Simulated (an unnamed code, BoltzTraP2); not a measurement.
## KSrH3 (invented, perovskite type): deformation potentials from strained cells

Aim: how do the band edges of KSrH3 (invented, perovskite type) move and split under small strains? The cell was relaxed beforehand at this level; its volume lies 20.4 % under that of the starting entry.

Calculated with the unnamed code; DFT PBE, scalar-relativistic, plane waves, PAW.

## Step 1: The starting structure

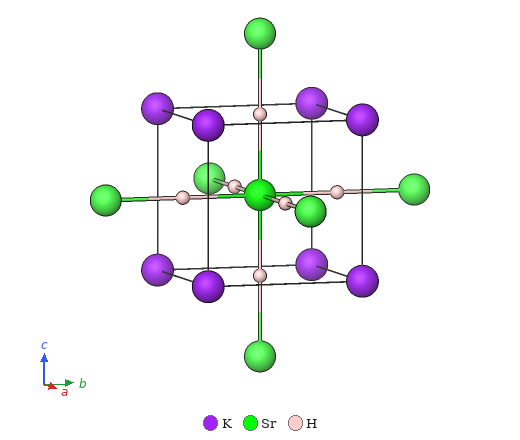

The cell as given, slightly off an axis (potassium purple, strontium green, hydrogen pink). Some periodic images of atoms are drawn too.

## Step 2: Tighter thresholds

The runs that follow take small differences, which need a base closer to rest than an ordinary relaxation gives.

Input file input.yaml:

```yaml
crystal:
  lattice:
    - [4.7842393577, 0.0, 0.0]
    - [0.0, 4.7842393577, 0.0]
    - [0.0, 0.0, 4.7842393577]
  atoms:
    - { symbol: K, position: [0.0, 0.0, 0.0] }
    - { symbol: Sr, position: [0.5, 0.5, 0.5] }
    - { symbol: H, position: [0.5, 0.5, 0.0] }
    - { symbol: H, position: [0.5, 0.0, 0.5] }
    - { symbol: H, position: [0.0, 0.5, 0.5] }
kpoints:
  mp_grid: { grid: [6, 6, 6] }
hamiltonian:
  xc: pbe
scf:
  occupations: { method: fixed }
output:
  forces: true
  stress: true
  eigenvalues: true
  write_density: true
  write_potential: true
  elf: true
  volumetric_format: npy
relax:
  adjacent_minimum: "off"
  f_tol: 0.001
  max_steps: 60
  cell: { stress_tol: 0.01 }
```

Run with:

```
$ dft run input.yaml --threads 4 --pin off --max-ram 9216MiB --backend cpu --events-out ev --progress --plain --runs-dir out
```

Numbers of over 12 decimals in the logs are rounded to 6 here.

The log of the run:

```text
Engine: dft, x86_64-unknown-linux-gnu
Pseudopotentials: kind: paw
Pseudopotential: K, paw, valence charge 9, recommended cutoff 420 eV (normal), K.paw
Pseudopotential: Sr, paw, valence charge 10, recommended cutoff 420 eV (normal), Sr.paw
Pseudopotential: H, paw, valence charge 1, recommended cutoff 420 eV (normal), H.paw
Functional definition: PBE
  parameter kappa = 0.804
[...]
F+E_penalty+E_count = -5131.16550385 eV   max|allowed force component| = 5.080e-30 eV/Å   (the final SCF, on the basis selected at the relaxed cell)
  cell:  # Å, volume = 109.3405 Å³
    - [4.781826, 0, 0]
    - [0, 4.781826, 0]
    - [0, 0, 4.781826]
  atoms:
    - { symbol: K, position: [0, 0, 0] }
    - { symbol: Sr, position: [0.5, 0.5, 0.5] }
    - { symbol: H, position: [0.5, 0.5, 0] }
    - { symbol: H, position: [0.5, 0, 0.5] }
    - { symbol: H, position: [0, 0.5, 0.5] }
[key lines of the parts left out:]
SCF converged after 7 iterations
Free energy (F): -5131.165504 eV
Fermi energy:    1.542548 eV
P = ⅓ Tr σ = -0.0074 GPa (-0.074 kbar)
```

The job ended after 0.93 s (4 threads of AMD EPYC 9R45, shared host; peak memory 0.41 GiB; 3 s of CPU time).

Little changed from the start: no atom moved by 0.005 Å and no cell edge by 0.1 %.

Numbers from this step:

* free energy: -5131.1655 eV
* pressure: -0.007447 GPa
* energy per atom: -1026.2331 eV
* volume per atom: 21.87 Å³
* VBM k: -0.5, -0.5, -0.5
* CBM k: 0, -0.5, -0.5
* gap on the ground-state mesh: 2.733 eV
* direct gap on the ground-state mesh: 2.806 eV

## Step 3: Effective masses

The curvature is taken from levels at small steps around each extremum, in 13 directions and at two step lengths.

Input file input.yaml:

```yaml
crystal:
  lattice:
    - [4.7818257625, 0.0, 0.0]
    - [0.0, 4.7818257625, 0.0]
    - [0.0, 0.0, 4.7818257625]
  atoms:
    - { symbol: K, position: [0.0, 0.0, 0.0] }
    - { symbol: Sr, position: [0.5, 0.5, 0.5] }
    - { symbol: H, position: [0.5, 0.5, 0.0] }
    - { symbol: H, position: [0.5, 0.0, 0.5] }
    - { symbol: H, position: [0.0, 0.5, 0.5] }
kpoints:
  mp_grid: { grid: [6, 6, 6] }
hamiltonian:
  xc: pbe
scf:
  occupations: { method: gaussian, width: 0.01 }
  n_extra_bands: 11
output:
  eigenvalues: true
  eigenstates:
    kpoints:
      - [0.0, -0.5, -0.5]
      - [0.00608841, -0.5, -0.5]
      - [0.0, -0.49391159, -0.5]
      - [0.0, -0.5, -0.49391159]
      - [0.004305156, -0.495694844, -0.5]
      - [0.004305156, -0.504305156, -0.5]
      - [0.004305156, -0.5, -0.495694844]
      - [0.004305156, -0.5, -0.504305156]
      [... 98 more points cut here ...]
checkpoint:
  read: start.run
  write: ck
  compress: false
  write_wavefunctions: false
  write_every: 100000
```

The log of the run:

```text
Warning: checkpoint.read: basis.xc_grid differs: saved 2, current 1 (points along each axis for each point of the dense box; where the key is left out runs that use forces, runs that use the stress, dielectric runs by a finite field, finite-displacement phonons, runs of phonons.displacement_patterns under a GGA or a meta-GGA, phonons by method: dfpt, dielectric runs by the response, runs on support functions, runs on [...]
[...]
--- Band table (eV; the first three rows and the last of 20) ---
  k-point 0: bands = [... 7 lower, -11.5163, -1.0060, 0.8904, 0.8904, 7.9564, 7.9564, 7.9564, 8.3845, ... 7 higher]
  k-point 1: bands = [... 7 lower, -11.5164, -0.8284, 0.9286, 0.9591, 7.2880, 7.6330, 7.6330, 8.0602, ... 7 higher]
  k-point 2: bands = [... 7 lower, -11.5166, -0.4141, 1.0088, 1.0453, 6.6902, 7.2092, 7.2092, 7.4615, ... 7 higher]
  k-point 19: bands = [... 7 lower, -11.5427, 1.5425, 1.5425, 1.5425, 5.2149, 5.2149, 5.2149, 7.5372, ... 7 higher]
[key lines of the parts left out:]
SCF converged after 2 iterations
Free energy (F): -5131.165612 eV
Fermi energy:    2.908892 eV
```

Elapsed: 0.99 s, on 4 threads; peak memory 0.43 GiB.

This step gave:

| Quantity | Value |
| --- | --- |
| free energy | -5131.1656 eV |
| gap | 2.733 eV |
| least direct gap at the extrema | 2.806 eV |

Principal masses from central differences at 0.008 and 0.03 1/Å; none where several bands meet, where no mass tensor could be fitted or where the gap at the point is too small for a parabola. Band extrema:

```csv
band,point,k1,k2,k3,valleys in the zone,degeneracy,E - E_VBM (eV),direct gap there (eV),m1 (m_e),m2 (m_e),m3 (m_e),DOS mass of one valley (m_e),conductivity mass (m_e),non-parabolicity (1/eV)
conduction,M,0,-0.5,-0.5,3,1,2.733,2.806,0.448,0.448,0.938,0.573,0.543,-
valence,R,-0.5,-0.5,-0.5,1,3,0,3.672,-,-,-,-,-,-
```

The refined gap is 2.733 eV, within a few meV of the value on the ground-state mesh. The valence top is threefold here, which spin–orbit coupling would split.

## Step 4: Strained cell: uniform, +0.5 %

Uniform scaling of the cell gives the volume potentials and the stiffness against it.

The cell differs from the one that the last finished run ended in (a 4.782 → 4.806 Å, b 4.782 → 4.806 Å, c 4.782 → 4.806 Å).

Input file input.yaml:

```yaml
crystal:
  lattice:
    - [4.8057348913, 0.0, 0.0]
    - [0.0, 4.8057348913, 0.0]
    - [0.0, 0.0, 4.8057348913]
  atoms:
    - { symbol: K, position: [0.0, 0.0, 0.0] }
    - { symbol: Sr, position: [0.5, 0.5, 0.5] }
    - { symbol: H, position: [0.5, 0.5, 0.0] }
    - { symbol: H, position: [0.5, 0.0, 0.5] }
    - { symbol: H, position: [0.0, 0.5, 0.5] }
kpoints:
  mp_grid: { grid: [4, 4, 4] }
hamiltonian:
  xc: pbe
scf:
  occupations: { method: gaussian, width: 0.01 }
  n_extra_bands: 9
output:
  forces: true
  stress: true
  eigenvalues: true
  eigenstates:
    kpoints: [[0.0, 0.5, 0.5], [0.5, 0.0, 0.5], [0.5, 0.5, 0.0], [0.5, 0.5, 0.5]]
  write_potential: true
  volumetric_format: npy
```

The log of the run:

```text
[...]
Crystal: 5 atoms, lattice volume = 110.989 Å³
Basis set: ecut = 420 eV, 2109 PW (Γ), exchange–correlation on 72×72×72 points (8 copies of the dense FFT grid, shifted against one another)
Bands: 20, of which v1, the nominal top of the filled ones, is band 11 counted from 1 (10 counted from 0)
Symmetry: 48 space group operations
[...]
k-points: 10 of 64
[...]
k-point 0: bands = [... 7 lower, -11.6236, -1.0622, 0.8267, 0.8267, 7.8405, 7.8405, 7.8405, 8.2397, ... 5 higher]
  k-point 1: bands = [... 7 lower, -11.6237, -0.6958, 0.9025, 0.9411, 6.7595, 7.2847, 7.2847, 7.6605, ... 5 higher]
  k-point 2: bands = [... 7 lower, -11.6239, -0.2202, 0.9466, 0.9836, 6.6034, 6.9342, 6.9342, 7.1063, ... 5 higher]
  k-point 9: bands = [... 7 lower, -11.6484, 1.4502, 1.4502, 1.4502, 5.1239, 5.1239, 5.1239, 7.3696, ... 5 higher]
[key lines of the parts left out:]
SCF converged after 6 iterations
Free energy (F): -5131.163608 eV
Fermi energy:    2.822303 eV
P = ⅓ Tr σ = -0.2999 GPa (-2.999 kbar)
```

It took 0.38 s on 4 threads; peak memory 0.39 GiB.

A gap read on the k-mesh alone can miss the band edges.

From the run's Fermi level; bands 1 to 11 are filled. Levels at the listed points:

```csv
k1,k2,k3,band 9 (eV),band 10 (eV),band 11 (eV),band 12 (eV),band 13 (eV),band 14 (eV)
0,0.5,0.5,-2.489,-1.448,-1.448,1.372,3.706,3.706
0.5,0,0.5,-2.489,-1.448,-1.448,1.372,3.706,3.706
0.5,0.5,0,-2.489,-1.448,-1.448,1.372,3.706,3.706
0.5,0.5,0.5,-1.372,-1.372,-1.372,2.302,2.302,2.302
```

The pressure is -0.30 GPa.

## Step 5: Strained cell: uniform, -0.5 %

The opposite sign, so that central differences cancel the even orders.

The cell differs from the one that the last finished run ended in (a 4.806 → 4.758 Å, b 4.806 → 4.758 Å, c 4.806 → 4.758 Å).

input.yaml, as its differences from that of step 4:

```diff
@@ -2,5 +2,5 @@
   lattice:
-    - [4.8057348913, 0.0, 0.0]
-    - [0.0, 4.8057348913, 0.0]
-    - [0.0, 0.0, 4.8057348913]
+    - [4.7579166337, 0.0, 0.0]
+    - [0.0, 4.7579166337, 0.0]
+    - [0.0, 0.0, 4.7579166337]
   atoms:
```

The log of the run:

```text
[...]
Crystal: 5 atoms, lattice volume = 107.709 Å³
Basis set: ecut = 420 eV, 2103 PW (Γ), exchange–correlation on 64×64×64 points (8 copies of the dense FFT grid, shifted against one another)
Bands: 20, of which v1, the nominal top of the filled ones, is band 11 counted from 1 (10 counted from 0)
Symmetry: 48 space group operations
[...]
k-points: 10 of 64
[...]
k-point 0: bands = [... 7 lower, -11.4060, -0.9489, 0.9544, 0.9544, 8.0731, 8.0731, 8.0731, 8.5319, ... 5 higher]
  k-point 1: bands = [... 7 lower, -11.4063, -0.5704, 1.0341, 1.0882, 7.0242, 7.5163, 7.5163, 7.8569, ... 5 higher]
  k-point 2: bands = [... 7 lower, -11.4066, -0.0848, 1.1187, 1.1191, 6.8658, 7.1561, 7.1561, 7.2865, ... 5 higher]
  k-point 9: bands = [... 7 lower, -11.4342, 1.6365, 1.6365, 1.6365, 5.3070, 5.3070, 5.3070, 7.7073, ... 5 higher]
[key lines of the parts left out:]
SCF converged after 6 iterations
Free energy (F): -5131.163687 eV
Fermi energy:    2.996810 eV
P = ⅓ Tr σ = 0.3087 GPa (3.087 kbar)
```

Wall time 0.35 s (4 threads); peak memory 0.38 GiB; 0.95 s of CPU time.

From the run's Fermi level; bands 1 to 11 are filled. Levels at the listed points:

```csv
k1,k2,k3,band 9 (eV),band 10 (eV),band 11 (eV),band 12 (eV),band 13 (eV),band 14 (eV)
0,0.5,0.5,-2.532,-1.431,-1.431,1.36,3.723,3.723
0.5,0,0.5,-2.532,-1.431,-1.431,1.36,3.723,3.723
0.5,0.5,0,-2.532,-1.431,-1.431,1.36,3.723,3.723
0.5,0.5,0.5,-1.36,-1.36,-1.36,2.31,2.31,2.31
```

The pressure is 0.31 GPa.

The run ends at a pressure of 0.31 GPa.

## Step 6: Strained cell: along z, +0.5 %

A stretch along z lowers the symmetry: it can split degenerate edges and shift valleys on the z axis against those on x and y.

The cell differs from the one that the last finished run ended in (a 4.758 → 4.782 Å, b 4.758 → 4.782 Å, c 4.758 → 4.806 Å).

input.yaml, as its differences from that of step 5:

```diff
@@ -2,5 +2,5 @@
   lattice:
-    - [4.7579166337, 0.0, 0.0]
-    - [0.0, 4.7579166337, 0.0]
-    - [0.0, 0.0, 4.7579166337]
+    - [4.7818257625, 0.0, 0.0]
+    - [0.0, 4.7818257625, 0.0]
+    - [0.0, 0.0, 4.8057348913]
   atoms:
```

The log of the run:

```text
[...]
Crystal: 5 atoms, lattice volume = 109.887 Å³
Basis set: ecut = 420 eV, 2105 PW (Γ), exchange–correlation on 64×64×72 points (8 copies of the dense FFT grid, shifted against one another)
Bands: 20, of which v1, the nominal top of the filled ones, is band 11 counted from 1 (10 counted from 0)
Symmetry: 16 space group operations
[...]
k-points: 18 of 64
[...]
k-point 0: bands = [... 7 lower, -11.5515, -1.0251, 0.8672, 0.8702, 7.9086, 7.9086, 7.9352, 8.2940, ... 5 higher]
  k-point 1: bands = [... 7 lower, -11.5517, -0.6590, 0.9425, 0.9840, 6.8422, 7.3687, 7.3687, 7.7187, ... 5 higher]
  k-point 2: bands = [... 7 lower, -11.5519, -0.1845, 0.9899, 1.0228, 6.6951, 7.0203, 7.0203, 7.1662, ... 5 higher]
  k-point 17: bands = [... 7 lower, -11.5771, 1.5021, 1.5161, 1.5161, 5.1786, 5.1870, 5.1870, 7.4804, ... 5 higher]
[key lines of the parts left out:]
SCF converged after 6 iterations
Free energy (F): -5131.164815 eV
Fermi energy:    2.881013 eV
P = ⅓ Tr σ = -0.1044 GPa (-1.044 kbar)
```

The job ended after 0.44 s (4 threads; peak memory 0.4 GiB; 1.3 s of CPU time).

From the run's Fermi level; bands 1 to 11 are filled. Levels at the listed points:

```csv
k1,k2,k3,band 9 (eV),band 10 (eV),band 11 (eV),band 12 (eV),band 13 (eV),band 14 (eV)
0,0.5,0.5,-2.51,-1.453,-1.442,1.365,3.72,3.722
0.5,0,0.5,-2.51,-1.453,-1.442,1.365,3.72,3.722
0.5,0.5,0,-2.495,-1.437,-1.437,1.371,3.69,3.69
0.5,0.5,0.5,-1.379,-1.365,-1.365,2.297,2.306,2.306
```

At this level the gap is 2.73 eV on the k-mesh of the self-consistent run, which can miss the band edges.

## Step 7: Strained cell: along z, -0.5 %

The same strain reversed: the difference of the two runs gives the linear term.

The cell differs from the one that the last finished run ended in (c 4.806 → 4.758 Å).

input.yaml, as its differences from that of step 6:

```diff
@@ -4,3 +4,3 @@
     - [0.0, 4.7818257625, 0.0]
-    - [0.0, 0.0, 4.8057348913]
+    - [0.0, 0.0, 4.7579166337]
   atoms:
```

The log of the run:

```text
[...]
Crystal: 5 atoms, lattice volume = 108.794 Å³
Basis set: ecut = 420 eV, 2103 PW (Γ), exchange–correlation on 64×64×64 points (8 copies of the dense FFT grid, shifted against one another)
Bands: 20, of which v1, the nominal top of the filled ones, is band 11 counted from 1 (10 counted from 0)
Symmetry: 16 space group operations
[...]
k-points: 18 of 64
[...]
k-point 0: bands = [... 7 lower, -11.4787, -0.9874, 0.9097, 0.9129, 7.9768, 8.0040, 8.0040, 8.4121, ... 5 higher]
  k-point 1: bands = [... 7 lower, -11.4796, -0.6086, 0.9930, 1.0441, 6.9392, 7.4306, 7.4306, 7.7977, ... 5 higher]
  k-point 2: bands = [... 7 lower, -11.4798, -0.1217, 1.0740, 1.0788, 6.7720, 7.0682, 7.0682, 7.2255, ... 5 higher]
  k-point 17: bands = [... 7 lower, -11.5059, 1.5686, 1.5686, 1.5832, 5.2423, 5.2423, 5.2511, 7.5930, ... 5 higher]
[key lines of the parts left out:]
SCF converged after 6 iterations
Free energy (F): -5131.164812 eV
Fermi energy:    2.940702 eV
P = ⅓ Tr σ = 0.0984 GPa (0.984 kbar)
```

Run time: 0.41 s. Hardware: 4 threads; peak memory 0.4 GiB.

From the run's Fermi level; bands 1 to 11 are filled. Levels at the listed points:

```csv
k1,k2,k3,band 9 (eV),band 10 (eV),band 11 (eV),band 12 (eV),band 13 (eV),band 14 (eV)
0,0.5,0.5,-2.515,-1.442,-1.431,1.364,3.703,3.705
0.5,0,0.5,-2.515,-1.442,-1.431,1.364,3.703,3.705
0.5,0.5,0,-2.531,-1.448,-1.448,1.357,3.735,3.735
0.5,0.5,0.5,-1.372,-1.372,-1.357,2.302,2.302,2.31
```

The run ends at a pressure of 0.10 GPa.

(Continued in part 2 of 2.)

[Launcher and loader lines and one remark on files are left out of these logs.]

[Logs are printed without paths, hosts, clocks, repeated set-up lines and the standing remarks that a program may print on its own settings, such as how far it seeks lower states.]

[Hosts, paths, dates, database ids (printed as entryN), source tags and the programs' standing remarks are cut or masked in the printed files.]
